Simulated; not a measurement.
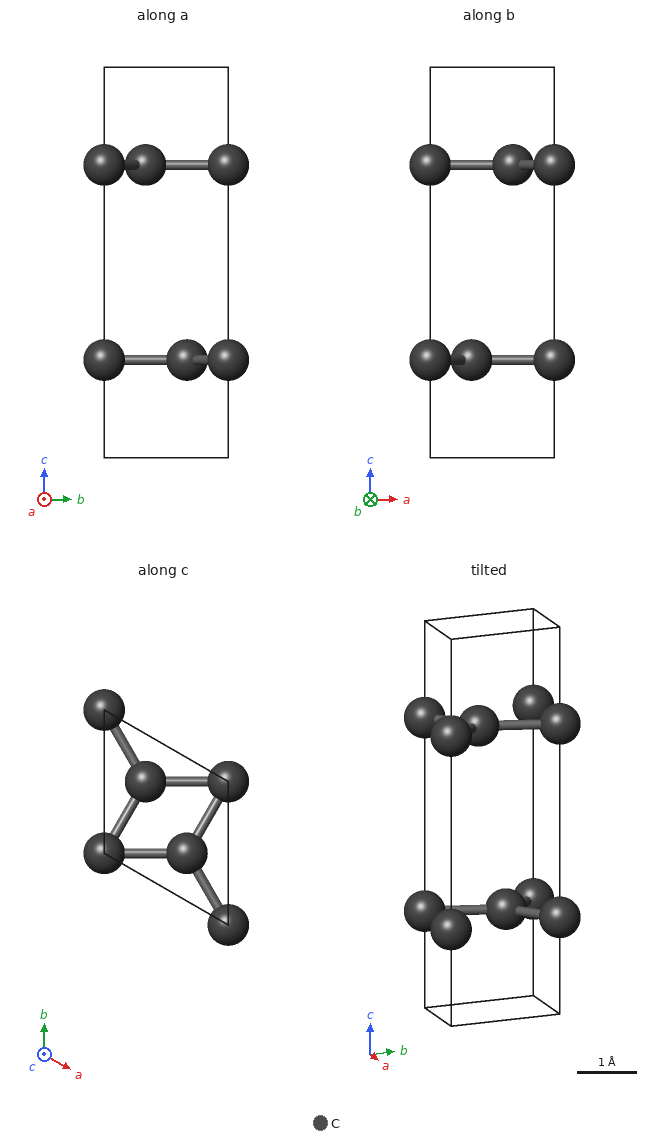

Structure drawing (ball-and-stick), viewed along the a axis, along the b axis, along the c axis and slightly off an axis. The conventional unit cell is outlined; an atom on or near a face, edge or corner is repeated at each equivalent position.

Lattice parameters: a = 2.445 Å, b = 2.445 Å, c = 6.657 Å, α = 90.00°, β = 90.00°, γ = 120.00°.

Record the structure as a table of Wyckoff sites.

Space group P6_3/mmc (No. 194).
| atom | site | x | y | z |
| --- | --- | --- | --- | --- |
| C | 2b | 0.0000 | 0.0000 | 0.2500 |
| C | 2c | 0.3333 | 0.6667 | 0.2500 |

Starting structure: a structure type known for this element. Earlier steps of the study may have refined or changed the cell and positions. It was run through an electronic-structure code as a DFT input.

Cost: the LDA single point behind this (4 atoms in its input) needed 10 s of wall time on 4 threads (processor not recorded). The program was a development build.
